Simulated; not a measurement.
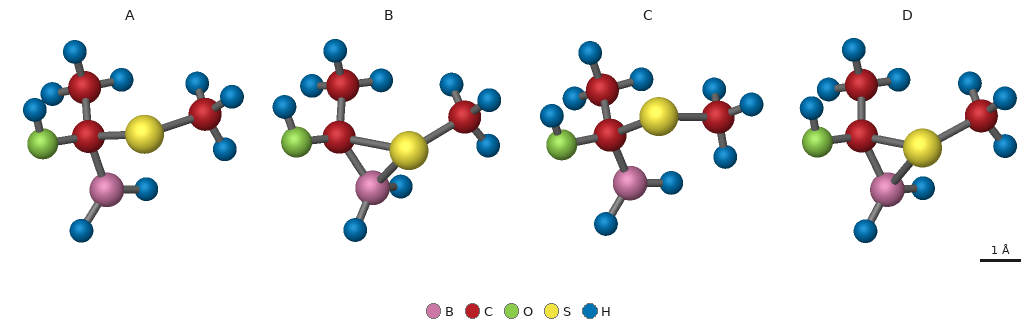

4 geometries from one relaxation of C3H9BOS, in shuffled order. The picture is a ball-and-stick view, seen face on.

The run was meant to prepare an end point of a later path (torsion) calculation, from a guessed geometry; whether the relaxed structure still is that end point isn't judged here.

Method: RKS PBE-D4/def2-SVP. Settings: no spin polarisation; force threshold 0.015 eV/Å; at most 40 steps.

Put them in the order of the run, from the start to the converged end.

Answer. C, A, D, B. They are steps 0, 3, 5, 14, at +30.6 kcal/mol, +14.0 kcal/mol, +3.85 kcal/mol relative to the last. The atom that moves furthest after the best rigid fit is the S atom (0.94 Å). Largest moves by element: S 0.94 Å, H 0.68 Å, C 0.39 Å, B 0.31 Å, O 0.19 Å. Some distances before and after: B–S 2.793 → 2.001 Å, C–S 1.836 → 2.164 Å, C–O 1.401 → 1.351 Å, C–H 1.154 → 1.107 Å. Bond angles that change, for instance: B–C–S 110.6° → 62.5°, B–C–C 106.5° → 125.7°, C–S–C 98.7° → 108.7°. Among other motions, torsion angles change about C–S by about 40°, C–S by about 35°. Over 13 accepted moves (14 points after the start) the energy falls by 30.6 kcal/mol. The largest force component goes from 2.7 to 0.0093 eV/Å. The line search rejected the trial step at point 13 of the run, counted from 0. The run took 85 s on 2 threads of Arm Neoverse N1, with other jobs on the host, peak memory 0.18 GiB.
